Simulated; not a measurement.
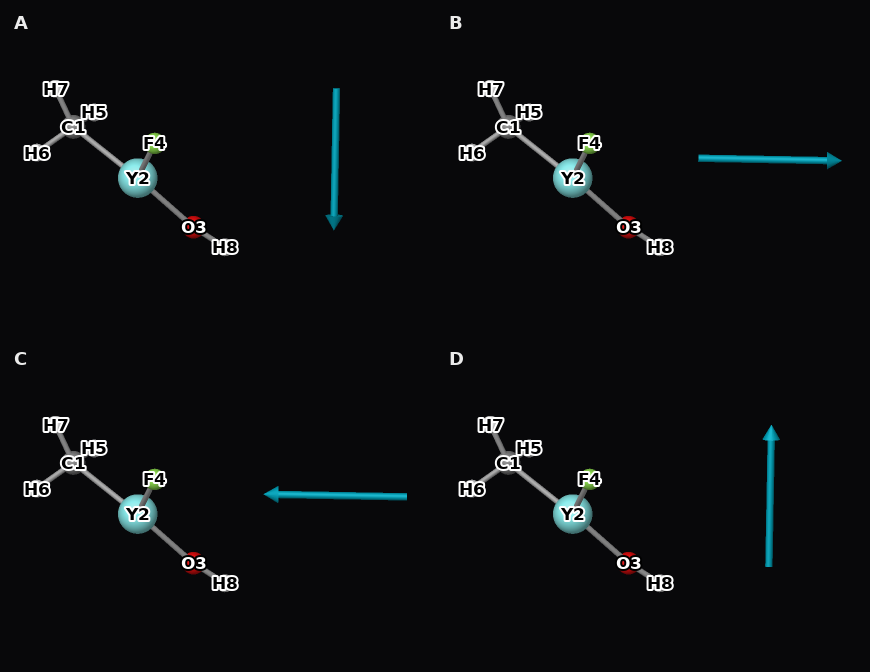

The same molecule four times, each with an arrow. The species is neutral and a spin singlet. Geometry: relaxed with PBE0-D4/def2-TZVP with one coordinate held away from its value at the minimum. Properties computed with RKS PBE0-D4/def2-TZVP, core potentials on Y.

**Which arrow points along the dipole moment, from the negative to the positive end?**

A. The dipole moment is 2.78 D; it points from the side of H7 to the side of H8 (the outermost atoms at the two ends).

Time and hardware: the run behind this (8 atoms in its input) took 12 s (wall time) on 4 threads (processor not recorded). The program was a development build.
